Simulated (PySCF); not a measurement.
## Electronic structure of C4H3F3S (SMILES FC(F)=C(F)C[CH][S-]) (charge −1, doublet) in real space

```xyz
11

F     0.7108   -1.1760    1.9952
C     0.8668   -1.3129    0.6627
F     1.1942   -2.5970    0.3731
C     0.7405   -0.3025   -0.2175
F     1.0945   -0.5727   -1.5141
C     0.0643    1.0112   -0.0028
C    -1.2980    0.8140   -0.5806
S    -2.6274    0.4223    0.3607
H     0.0034    1.2201    1.0651
H     0.6221    1.8070   -0.5134
H    -1.3656    0.6891   -1.6543
```

Geometry: GFN2-xTB.

These are results of UKS B3LYP, pcH-1 on C F H S, non-relativistic, mean-field spin-orbit, GIAO in PySCF, not measurements.

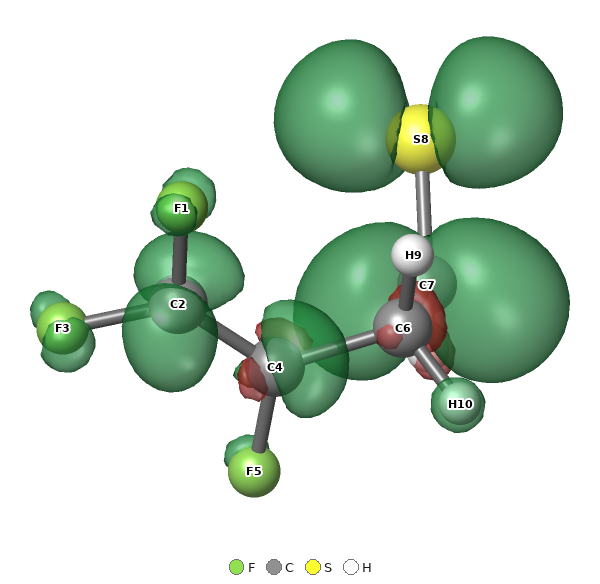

Figure 1. Isosurfaces of the spin density (α minus β) at +0.015 (green) and −0.015 e/Å³ (red), seen at a tilt.

Question: Where is the unpaired spin?

Answer: The unpaired spin (1 electron) lies mostly on C7 (about 0.4), S8 (about 0.4) and C2 (about 0.1), in electrons by Hirshfeld's partition.

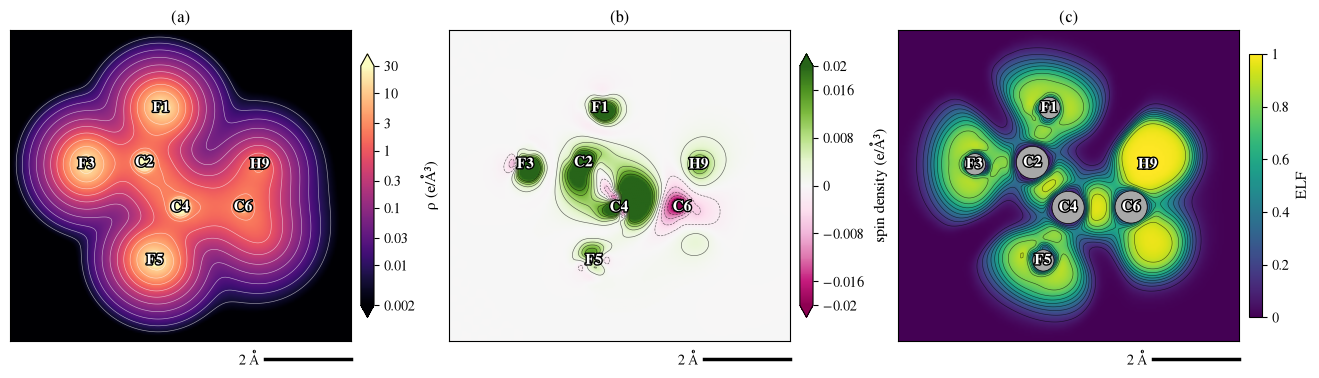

Figure 2. (a) electron density; (b) spin density; (c) electron localisation function on the plane of atoms C2, C4 and F5. Grey discs cover the atomic cores in the ELF map.

Question: Describe what can be read from this map.

Answer:
- The section cuts through F, C and H sites.
- C–C (1.35 Å): ρ at the midpoint is about 2.3 e/Å³; the ELF peaks at about 0.90 between the atoms: a covalent bond.
- C–F (1.35 Å): ρ is about 2.2 e/Å³ halfway, with its minimum of 1.8 e/Å³ about 0.5 Å from C; the ELF peaks at about 0.85 between the atoms; a polar covalent bond.
- C–H (1.09 Å): ρ is about 2 e/Å³ halfway; the ELF climbs to about 1 towards the hydrogen, as it does in any bond to H (a covalent bond by its length).
- C–C (1.49 Å): ρ at the midpoint is about 1.7 e/Å³; the ELF peaks at about 0.95 between the atoms; localised, covalent bonding.
- The ELF also peaks beside F5, F3 and F1, away from the bonds: non-bonding electrons, paired or unpaired.

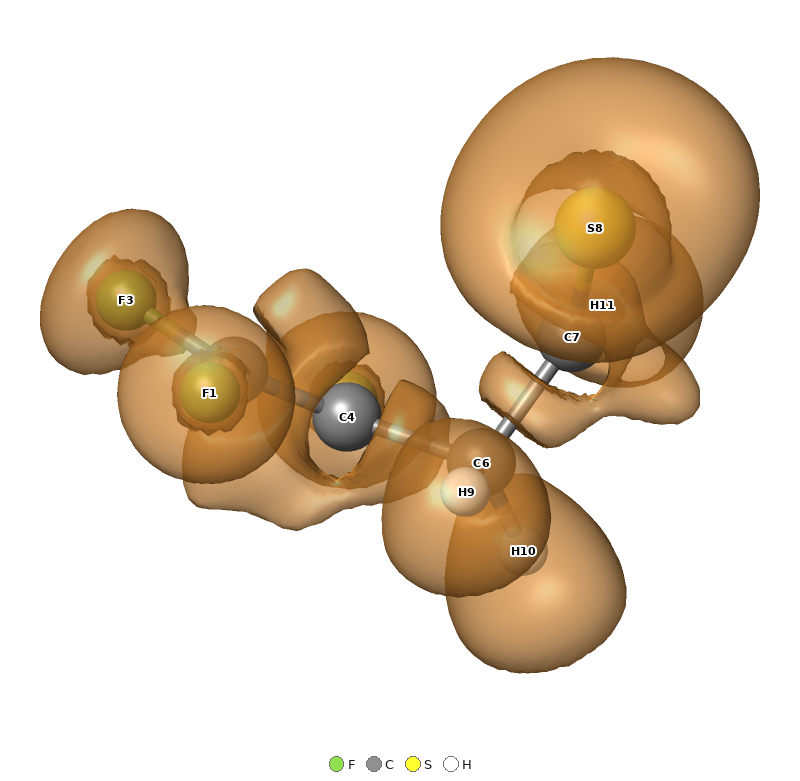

Figure 3. Isosurface of the ELF at 0.75 (orange), seen from one side. Core shells and regions of very low density are left out.

Question: Where are the electrons localised?

Answer: The surface consists of one region between bonded C–C atoms (shared pairs), three regions around hydrogen nuclei, three regions on F in which the atom's valence shell and bonds are merged and one ring or bowl of non-bonding electrons around S.

Cost: the PySCF run behind this (11 atoms in its input) took 65 s (wall time) on one thread of Arm Neoverse V2, with a peak memory of 0.92 GiB. The host was shared with other jobs.
